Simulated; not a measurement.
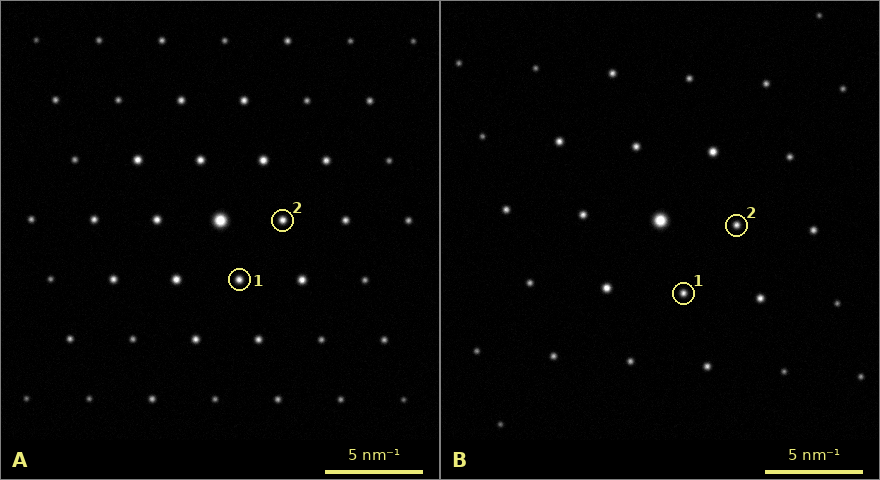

Kinematic electron diffraction patterns (300 kV, B = 0.5 Å², same scale) along [101] of the run's own cell, for the start and the end of one relaxation of LuZnF2 with DFT, PAW plane waves, r2scan. k mesh 7×7×7. The start is a generated model structure, and the relaxation ends in the nearest stationary point of its symmetry, not necessarily the ground state. Spot 1 is -1 0 1 and spot 2 is 0 -1 0 in both.

Start structure:

```
CELL_PARAMETERS angstrom
3.02517 0.00000 0.00000
-1.51258 2.61987 0.00000
0.00000 -1.74658 5.67959
ATOMIC_POSITIONS crystal
Zn 0.00000 0.00000 0.00000
Lu 0.50000 0.00000 0.50000
F 0.22300 0.44600 0.66900
F 0.77700 0.55400 0.33100
```

Which pattern belongs to the start structure, and which to the relaxed one?

B is the start: its cell gives d(1) = 2.504 Å, d(2) = 2.504 Å and an angle of 68.3°. A is the relaxed structure, with d(1) = 3.068 Å (+22.5 %), d(2) = 3.068 Å (+22.5 %) and 71.9°.

Name reflections whose intensity changes strongly on relaxation.

1 -2 -1 goes from 18 to 49 % of the strongest spot; 1 2 -1 goes from 6.5 to 13 % of the strongest spot.

Summarise the relaxation behind the change.

The volume changed by +59.0 % to 17.90 Å³ an atom; with the mean shift removed, the atoms moved by up to 0.48 Å relative to the cell; the space group stayed R-3m (No. 166); the free energy fell by 1300 meV an atom. Relaxed cell: a = 3.790 Å, b = 3.790 Å, c = 6.158 Å, α = 107.92°, β = 90.00°, γ = 120.00°.

Timing: the run behind this (4 atoms in its input) took 2.6 min (wall time) on 2 threads of Arm Neoverse V1. Launch command: `dft run input.yaml --threads 2 --pin off --max-ram 3584MiB --backend cpu --events-out ev --progress --plain --runs-dir out`. The host was shared, and the program was a development build.
